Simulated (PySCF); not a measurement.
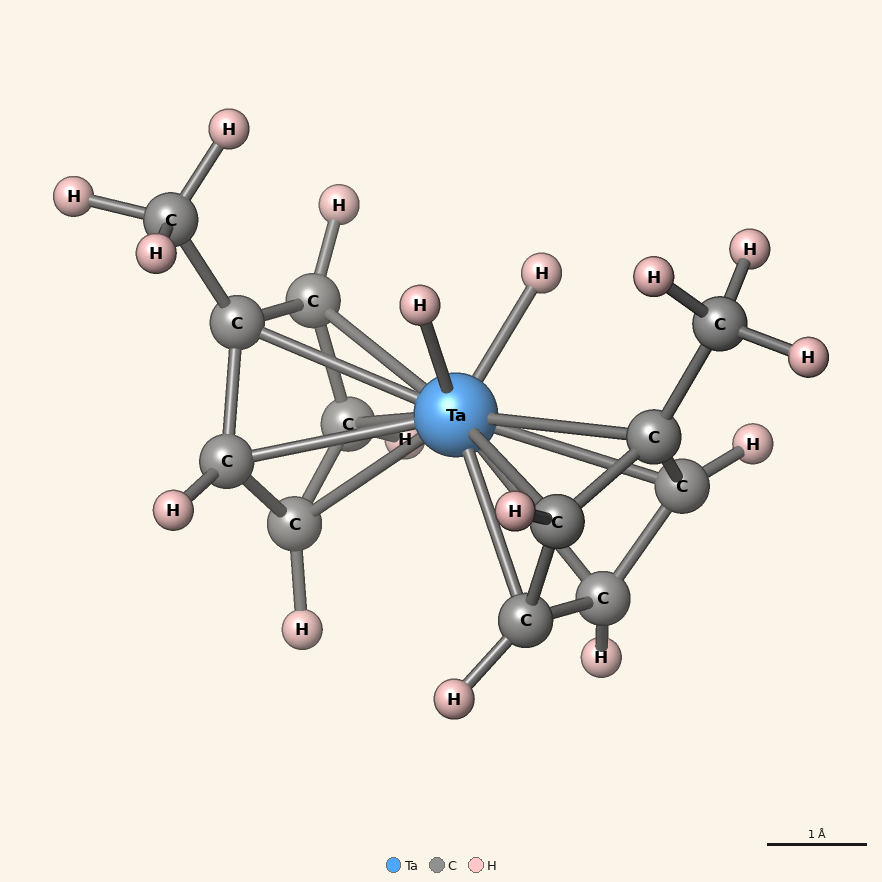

Atoms fade into the background with distance from the viewer. Charge 0, doublet. The computed structure is the end point of a PBE0-D3(BJ)/def2-SVP optimisation. No frequency run is at hand to confirm it as a minimum. Other spin states may lie lower. Masses are those of the most abundant isotopes; constants are for the rigid equilibrium geometry.

### Classify the rotor and give the rotational constants (MHz).

An asymmetric top (C1): A = 1278, B = 560, C = 493 MHz. Ray's parameter κ is −0.83, nearer the prolate limit.

Run time: the PBE0-D3(BJ)/def2-SVP geometry optimisation behind this (29 atoms in its input) took 2 h (wall time) on one thread of Arm Neoverse N1, with a peak memory of 2.2 GiB. The host was shared with other jobs, which can slow a run.
